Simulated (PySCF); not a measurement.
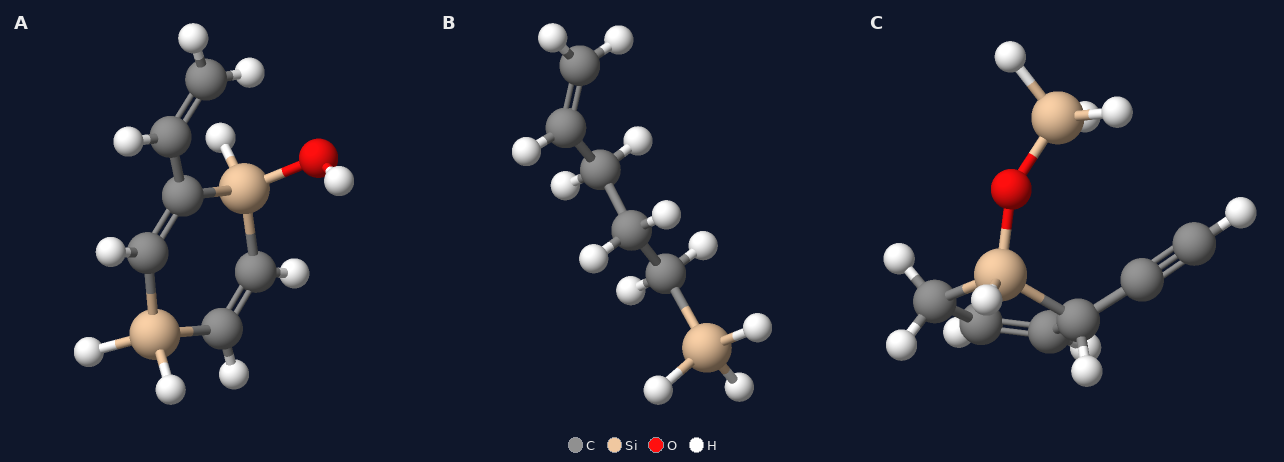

Source: calculation with PySCF.

```xyz
19
charge 0, multiplicity 1
C    -1.4490    2.3817    0.9070
C    -1.5943    1.4252    0.1752
C    -1.7187    0.2609   -0.6796
C    -2.4843   -0.8986   -0.0734
C    -1.9889   -2.1373   -0.2057
C    -0.6853   -2.3369   -0.9323
Si   -0.0373   -0.5725   -1.0708
O     1.0868   -0.2392    0.0891
Si    1.5620    0.5160    1.4885
H    -1.3287    3.2349    1.5477
H    -2.1894    0.5663   -1.6352
H    -3.4248   -0.7024    0.4507
H    -2.5259   -2.9990    0.2060
H    -0.8404   -2.7988   -1.9242
H     0.0030   -3.0018   -0.3845
H     0.5243   -0.1857   -2.3955
H     0.5645    0.3053    2.5777
H     1.7677    1.9762    1.2635
H     2.8617   -0.0940    1.8981
```

Question: Which picture belongs to the input above?

Answer: C. The file holds C6H10OSi2, `C#C[C@@H]1C=CC[Si@@H]1O[SiH3]`.

Time and hardware: 3 timed runs behind this (inputs of 18 to 19 atoms) took 41 s to 3.2 min of wall time each, on one thread of Intel Xeon Platinum 8488C. The hosts were shared with other jobs, which can slow a run.
